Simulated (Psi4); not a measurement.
## Run report: GeH₂Cl₂, single-point calculation

The run: single-point calculation of GeH₂Cl₂. Method and program: PBE/def2-SVPD, RKS (Psi4 1.11).

The run did not end well. The geometry comes from this level: PBE0-D4/def2-TZVP.

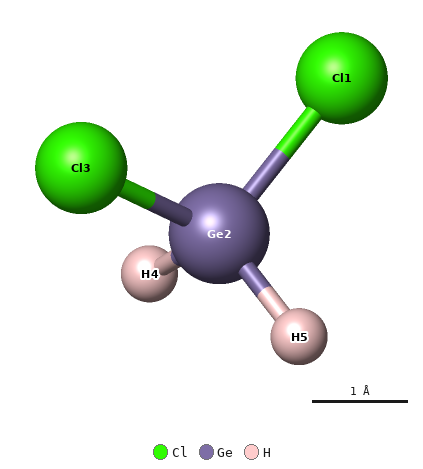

Figure 1. The input geometry (ball-and-stick view, seen at a tilt; atoms are numbered from 1 in the order of the input). Sticks mark near contacts.

Input file (calc.in):
```
memory 1600 MB

molecule {
  0 1
  Cl    -1.771500    -0.157700     0.977200
  Ge     0.027400     0.080300    -0.156400
  Cl     1.579400    -1.030200     0.811000
  H     -0.198900    -0.525000    -1.541400
  H      0.413600     1.558900    -0.131900
  symmetry c1
}

set {
  basis                   def2-SVPD
  scf_type                df
  diis                    false
  scf_initial_accelerator none
  maxiter                 80
}

E = energy("pbe")
print_variables()
```

Machine: 1 thread of AMD EPYC (Zen 3), 192 GiB of memory available, shared host.

Command:
```bash
psi4 -i calc.in -o calc.out -n 1
```

Output:
```
Psi4 1.11 release

   => Loading Basis Set <=

    Name: DEF2-SVPD
    Role: ORBITAL
    Keyword: BASIS

         ---------------------------------------------------------
                                   SCF
                              RKS Reference
                        1 Threads,   1525 MiB Core
         ---------------------------------------------------------

  ==> Geometry <==

    Molecular point group: c1
    Full point group: C1

    Geometry (in Angstrom), charge = 0, multiplicity = 1:

       Center              X                  Y                   Z               Mass
    ------------   -----------------  -----------------  -----------------  -----------------
         CL          -1.740818179141     0.079227162475     0.639350510715    34.968852682000
         GE           0.058081820859     0.317227162475    -0.494249489285    73.921177761000
         CL           1.610081820859    -0.793272837525     0.473150510715    34.968852682000
         H           -0.168218179141    -0.288072837525    -1.879249489285     1.007825032230
         H            0.444281820859     1.795827162475    -0.469749489285     1.007825032230

  Running in c1 symmetry.

  Rotational constants: A =      0.26364  B =      0.07896  C =      0.06228 [cm^-1]
  Rotational constants: A =   7903.69898  B =   2367.15931  C =   1867.06410 [MHz]
  Nuclear repulsion =  347.600220461253969

  Charge       = 0
  Multiplicity = 1
  Electrons    = 68
  Nalpha       = 34
  Nbeta        = 34

  ==> Algorithm <==

  SCF Algorithm Type is DF.
  DIIS disabled.
  MOM disabled.
  Fractional occupation disabled.
  Guess Type is SAD.
  Energy threshold   = 1.00e-06
  Density threshold  = 1.00e-06
  Integral threshold = 1.00e-12

  ==> Primary Basis <==

  Basis Set: DEF2-SVPD
    Blend: DEF2-SVPD
    Number of shells: 44
    Number of basis functions: 108
    Number of Cartesian functions: 116
    Spherical Harmonics?: true
    Max angular momentum: 2

  ==> DFT Potential <==

   => LibXC <=

    Version 7.1.2

   => Composite Functional: PBE <=

    PBE GGA Exchange-Correlation Functional

    Deriv               =              1
    GGA                 =           TRUE
    Meta                =          FALSE

    Exchange Hybrid     =          FALSE
    MP2 Hybrid          =          FALSE

   => Exchange Functionals <=

    1.0000     XC_GGA_X_PBE

   => Correlation Functionals <=

    1.0000     XC_GGA_C_PBE

   => LibXC Density Thresholds  <==

    XC_GGA_C_PBE:  1.00E-12
    XC_GGA_X_PBE:  1.00E-15

   => Molecular Quadrature <=

    Radial Scheme          =       TREUTLER
    Pruning Scheme         =           NONE
    Nuclear Scheme         =       TREUTLER

    Blocking Scheme        =         OCTREE
    BS radius alpha        =              1
    Pruning alpha          =              1
    Radial Points          =             75
    Spherical Points       =            302
    Total Points           =         108693
    Total Blocks           =            893
    Max Points             =            255
    Max Functions          =            105
    Weights Tolerance      =       1.00E-15

   => Loading Basis Set <=

    Name: (DEF2-SVPD AUX)
    Role: JKFIT
    Keyword: DF_BASIS_SCF

  ==> Integral Setup <==

  DFHelper Memory: AOs need 0.053 GiB; user supplied 0.840 GiB.
  SCF_SUBTYPE=INCORE selected. In-core MEM_DF algorithm will be used.
  Using in-core AOs.

  ==> MemDFJK: Density-Fitted J/K Matrices <==

    J tasked:                   Yes
    K tasked:                    No
    wK tasked:                   No
    Memory [MiB]:               860
    Algorithm:                 Core
    Schwarz Cutoff:           1E-12
    Mask sparsity (%):       1.5604
    Fitting Condition:        1E-10

   => Auxiliary Basis Set <=

  Basis Set: (DEF2-SVPD AUX)
    Blend: DEF2-UNIVERSAL-JKFIT
    Number of shells: 148
    Number of basis functions: 558
    Number of Cartesian functions: 721
    Spherical Harmonics?: true
    Max angular momentum: 5

  Cached 100.0% of DFT collocation blocks in 0.278 [GiB].

  Minimum eigenvalue in the overlap matrix is 8.0688080296E-04.
  Reciprocal condition number of the overlap matrix is 1.2004980569E-04.
    Using symmetric orthogonalization.

  ==> Pre-Iterations <==

  SCF Guess: Superposition of Atomic Densities via on-the-fly atomic UHF (no occupation information).

   -------------------------
    Irrep   Nso     Nmo
   -------------------------
     A        108     108
   -------------------------
    Total     108     108
   -------------------------

  ==> Iterations <==

                           Total Energy        Delta E     RMS |[F,P]|

   @DF-RKS iter SAD: -2994.44956728168881   -2.99445e+03   0.00000e+00
   @DF-RKS iter   1: -2995.93238967978778   -1.48282e+00   2.34698e-02
   @DF-RKS iter   2: -2985.68736677173638    1.02450e+01   7.90271e-02
   @DF-RKS iter   3: -2964.59665303457632    2.10907e+01   7.32035e-02
   @DF-RKS iter   4: -2760.07628646749117    2.04520e+02   9.38611e-02
   @DF-RKS iter   5: -2913.98243397852957   -1.53906e+02   5.08038e-02
   @DF-RKS iter   6: -2700.36242968408487    2.13620e+02   7.45365e-02
   @DF-RKS iter   7: -2773.38038932063455   -7.30180e+01   7.47043e-02
   @DF-RKS iter   8: -2683.71322366308004    8.96672e+01   6.43235e-02
   @DF-RKS iter   9: -2680.07913616551423    3.63409e+00   7.55789e-02
[... 61 lines of further cycles ...]
   @DF-RKS iter  71: -2679.96693818181484    1.41904e+00   7.56772e-02
   @DF-RKS iter  72: -2681.38597608011150   -1.41904e+00   6.05763e-02
   @DF-RKS iter  73: -2679.96693818181120    1.41904e+00   7.56772e-02
   @DF-RKS iter  74: -2681.38597608011514   -1.41904e+00   6.05763e-02
   @DF-RKS iter  75: -2679.96693818181120    1.41904e+00   7.56772e-02
   @DF-RKS iter  76: -2681.38597608011378   -1.41904e+00   6.05763e-02
   @DF-RKS iter  77: -2679.96693818180984    1.41904e+00   7.56772e-02
   @DF-RKS iter  78: -2681.38597608011514   -1.41904e+00   6.05763e-02
   @DF-RKS iter  79: -2679.96693818180984    1.41904e+00   7.56772e-02
   @DF-RKS iter  80: -2681.38597608011105   -1.41904e+00   6.05763e-02

PsiException: Could not converge SCF iterations in 80 iterations.

  Failed to converge.

psi4.driver.p4util.exceptions.SCFConvergenceError: Could not converge SCF iterations in 80 iterations.

Printing out the relevant lines from the Psithon --> Python processed input file:
    core.set_global_option("BASIS", "def2-SVPD")
    core.set_global_option("SCF_TYPE", "df")
    core.set_global_option("DIIS", "false")
    core.set_global_option("SCF_INITIAL_ACCELERATOR", "none")
    core.set_global_option("MAXITER", 80)
--> E = energy("pbe")
    print_variables()

!------------------------------------------------------!
!                                                      !
!  Could not converge SCF iterations in 80 iterations. !
!                                                      !
!------------------------------------------------------!

    Psi4 run time: 0:00:35.90
```

What the run reported:

| quantity | value |
| --- | --- |
| outcome | not converged |
| wall time | 38 s |
| peak memory | 0.55 GiB |

What went wrong:

The run did not converge: “Could not converge SCF iterations in 80 iterations.” Its last values are not results.
